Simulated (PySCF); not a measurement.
```xyz
18

Si    3.3903   -0.1361   -0.3285
O     2.0071   -0.6642    0.3328
Si    0.4111   -0.6347    0.4846
O    -0.2922   -1.2398   -0.8502
C    -1.4789   -0.6967   -1.3658
C    -2.2073    0.1920   -0.3645
C    -1.3123    1.3351    0.0989
O    -0.1236    0.8865    0.6960
H     3.6207    1.2382    0.1158
H     3.2979   -0.1977   -1.7882
H     4.3795   -1.0696    0.2029
H     0.1289   -1.4580    1.6477
H    -1.2319   -0.1173   -2.2646
H    -2.1187   -1.5374   -1.6602
H    -3.1112    0.5953   -0.8215
H    -2.4812   -0.4100    0.5034
H    -1.0504    1.9718   -0.7559
H    -1.8365    1.9489    0.8410
```

Geometry: GFN2-xTB.

All numbers below come from PBE0/pcSseg-1, SCF density, gas phase, non-relativistic (PySCF 2.14.0).

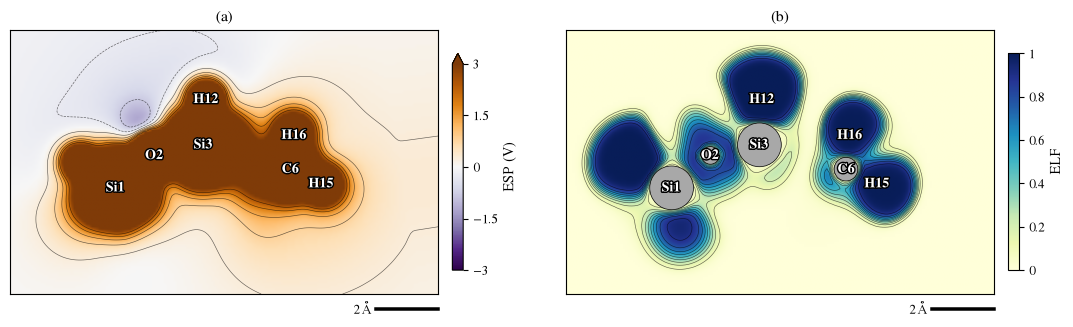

C3H10O3Si2 (SMILES [SiH3]O[SiH]1OCCCO1). (a) molecular electrostatic potential; (b) electron localisation function on the plane of atoms H15, C6 and H16. Grey discs cover the atomic cores in the ELF map.

Read the bonding off the picture.

Answer. The plane passes through Si, O, C and H nuclei. Si–O (1.60 Å): the ELF peaks at about 0.85 between the atoms; a short, strongly polar bond. C–H (1.09 Å): the ELF climbs to about 1 towards the hydrogen, as it does in any bond to H (a covalent bond by its length). Si–H (1.45 Å): the ELF climbs to about 1 towards the hydrogen. The ELF also peaks beside O2, away from the bonds: lone-pair regions. Outside the dense part of the molecule the potential is most negative (−1.2 V) near O2.

The PBE0/pcSseg-1 NMR shielding run behind this (18 atoms in its input) took 69 s of wall time on one thread of Arm Neoverse N1, with a peak memory of 0.9 GiB. The host was shared, so the time is rough.
